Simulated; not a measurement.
# Ir2S: one candidate structure

Aim: relax Ir2S from this start, tetragonal zirconia type (P4_2/nmc, No. 137), and see where it ends.

Method: DFT PBE, scalar-relativistic, plane waves, PAW.

### Step 1. The system as given

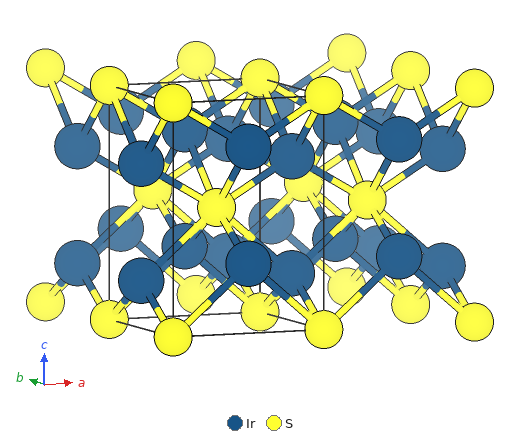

Start, viewed slightly off an axis; iridium blue, sulfur yellow. 2×2×1 cells are drawn. Atoms on the faces are drawn again on the opposite ones.

Coordinates:

```cif
data_structure
_symmetry_space_group_name_H-M 'P4_2/nmc:1'
_symmetry_Int_Tables_number 137
_cell_length_a 4.1416
_cell_length_b 4.1416
_cell_length_c 5.9623
_cell_angle_alpha 90.000
_cell_angle_beta 90.000
_cell_angle_gamma 90.000
_cell_volume 102.27
loop_
_atom_site_label
_atom_site_type_symbol
_atom_site_symmetry_multiplicity
_atom_site_Wyckoff_symbol
_atom_site_fract_x
_atom_site_fract_y
_atom_site_fract_z
_atom_site_occupancy
Ir1 Ir 4 d 0.00000 0.50000 0.20300 1
S1 S 2 a 0.00000 0.00000 0.00000 1
```

### Step 2. Probe: one point at the start

The input, input.yaml:

```yaml
crystal:
  lattice:
    - [4.1416198952, 0.0, 0.0]
    - [0.0, 4.1416198952, 0.0]
    - [0.0, 0.0, 5.9623386995]
  atoms:
    - { symbol: Ir, position: [0.0, 0.5, 0.203], spin: 1.0 }
    - { symbol: Ir, position: [0.0, 0.5, 0.703], spin: 1.0 }
    - { symbol: Ir, position: [0.5, 0.0, 0.297], spin: 1.0 }
    - { symbol: Ir, position: [0.5, 0.0, 0.797], spin: 1.0 }
    - { symbol: S, position: [0.0, 0.0, 0.0] }
    - { symbol: S, position: [0.5, 0.5, 0.5] }
basis:
  ecutwfc: 420
kpoints:
  mp_grid: { grid: [4, 4, 4] }
hamiltonian:
  xc: pbe
scf:
  occupations: { method: gaussian, width: 0.1 }
  lower_state_search: "off"
output:
  forces: true
  stress: true
  eigenvalues: true
  populations: true
magnetization:
  spin_polarized: true
```

Started as:

```
> dft run input.yaml --threads 1 --pin off --max-ram 2560MiB --backend cpu --events-out ev --progress --plain --runs-dir out
```

What it wrote, shortened:

```text
[...]
SCF converged after 14 iterations
Magnetization: -0.0000 μB (40.0000 up, 40.0000 down)
Absolute magnetization: 0.0000 μB (∫|ρ↑−ρ↓|, with the PAW one-centre terms)
Spin contamination: 0.0000 ħ² per cell (⟨S²⟩ above its minimum at these occupations)
Per-site moments (μB) at R_I (Å): [(-8.968713289706859e-7, 0.9894165250819161), (-8.968713289357479e-7, 0.9894165250819161), (-8.968713289511448e-7, 0.9894165250819161), (-8.968713289465781e-7, 0.9894165250819161), (-5.693162103290937e-7, 0.9894165250819161), (-5.693162102879822e-7, [...]
Free energy (F): -49541.823106 eV
[...]
E sigma→0 (E₀):  -49541.814020 eV
Entropy (-TS):   -0.018173 eV (-3.029 meV/atom)
[...]
  atom   4  Ir     0.00000000     0.00000000    -0.40651990
  atom   5  S      0.00000000     0.00000000     0.00000000
  atom   6  S     -0.00000000     0.00000000    -0.00000000
[...]
--- Stress (GPa, compression-positive) ---
      -18.186900      -0.000000       0.000000
       -0.000000     -18.186900      -0.000000
        0.000000      -0.000000     -17.959847
  P = ⅓ Tr σ = -18.1112 GPa (-181.112 kbar)
--- Band table (eV; the first three rows and the last of 36) ---
[...]
--- Löwdin populations: 6 sites ---
  site symbol       q [e]    m [muB]
     0     Ir     16.7929    -0.0000
     1     Ir     16.7929    -0.0000
     2     Ir     16.7929    -0.0000
     3     Ir     16.7929    -0.0000
     4      S      5.9175    -0.0000
     5      S      5.9175    -0.0000
  spilling = 0.012416 (of n_electrons = 80.000000)
```

Wall time 13 s (1 thread of AMD EPYC 7B13 (Zen 3), shared host); peak memory 0.5 GiB.

Per atom:

```
atom  Löwdin electrons
 Ir1             16.79
 Ir2             16.79
 Ir3             16.79
 Ir4             16.79
  S5              5.92
  S6              5.92
```

The Löwdin counts miss 0.99 of the 80 electrons, which the atomic orbitals do not span, so they are no charges.

The probe gives pressure -18.1 GPa, largest force 0.41 eV/Å, gap on this mesh none (metal). With stress or forces this large, a rough relaxation on a coarse mesh goes ahead of the careful one.

[end of part 1 of 3]
